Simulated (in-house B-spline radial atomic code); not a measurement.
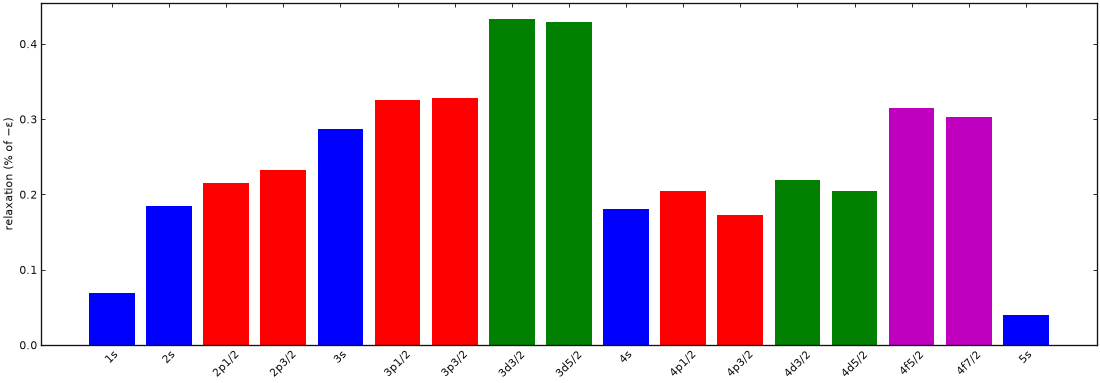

The Cm³⁴⁺ ion in the configuration [Kr] 4d10 4f14 5s2. The calculation used an in-house B-spline radial code at this level: Dirac-Hartree-Fock, average of configuration, Fermi nucleus, basis-set limit. One electron is taken from each of the shells shown in turn, and the ion is relaxed; bars are coloured by l. The plot shows the relaxation energy, Koopmans' value −ε less the difference of self-consistent energies, as a share of −ε.

**Read the relaxation energies.**

Among the shells shown the largest bar is that of 3d3/2. 1s: −ε = 130.3 keV, relaxed 130.2 keV, relaxation 90.3 eV (0.069 %); 2s: −ε = 25.80 keV, relaxed 25.75 keV, relaxation 47.7 eV (0.18 %); 2p1/2: −ε = 24.93 keV, relaxed 24.87 keV, relaxation 53.6 eV (0.22 %); 2p3/2: −ε = 20.18 keV, relaxed 20.13 keV, relaxation 46.9 eV (0.23 %); 3s: −ε = 7457 eV, relaxed 7435 eV, relaxation 21.4 eV (0.29 %); 3p1/2: −ε = 7061 eV, relaxed 7038 eV, relaxation 23.0 eV (0.33 %); 3p3/2: −ε = 5940 eV, relaxed 5920 eV, relaxation 19.5 eV (0.33 %); 3d3/2: −ε = 5326 eV, relaxed 5303 eV, relaxation 23.0 eV (0.43 %).

Cost: 18 timed runs behind this took 0.65 to 0.81 s of wall time each (median 0.67 s), on one thread (processor not recorded).
